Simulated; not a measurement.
# Bands of 1T-SnSe₂ monolayer along high-symmetry lines

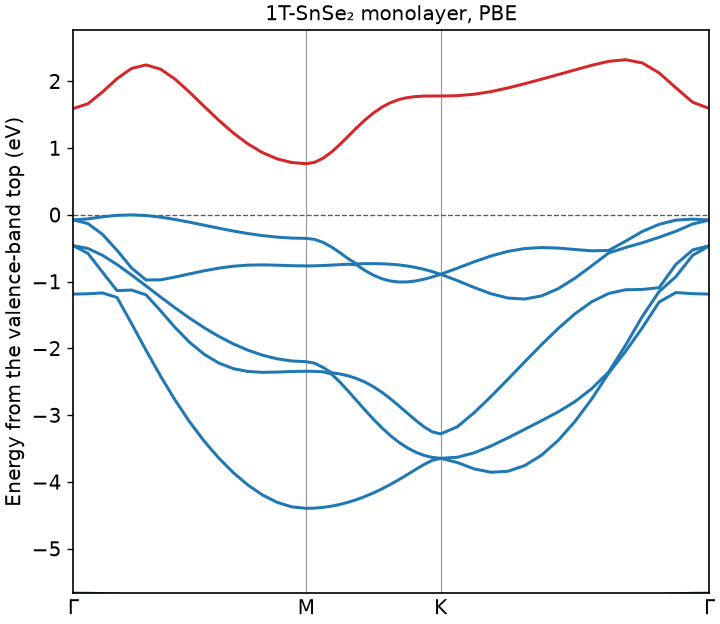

1T-SnSe₂ monolayer; a = 3.825 Å in the plane. The bands below were computed with PBE (a plane-wave cutoff of 420 eV and 12 × 12 × 1 k-points). Zero is the top of the valence band.

On the lines shown, the highest filled state is between Γ and M (about 25 % of the way from Γ), the lowest empty one at M. That makes an indirect gap of 0.77 eV. Vertical transitions start at 1.12 eV, at M. The uppermost set of filled bands, five in number, spans 4.4 eV on these lines. Spin–orbit coupling is left out.

Measured cost: 16 s on 2 threads of Intel Xeon at 2.70GHz, shared host (SCF, bands and DOS, PBE-D3(BJ), SnSe2, 3 atoms, k-mesh 12×12×1, cutoff 420 eV).
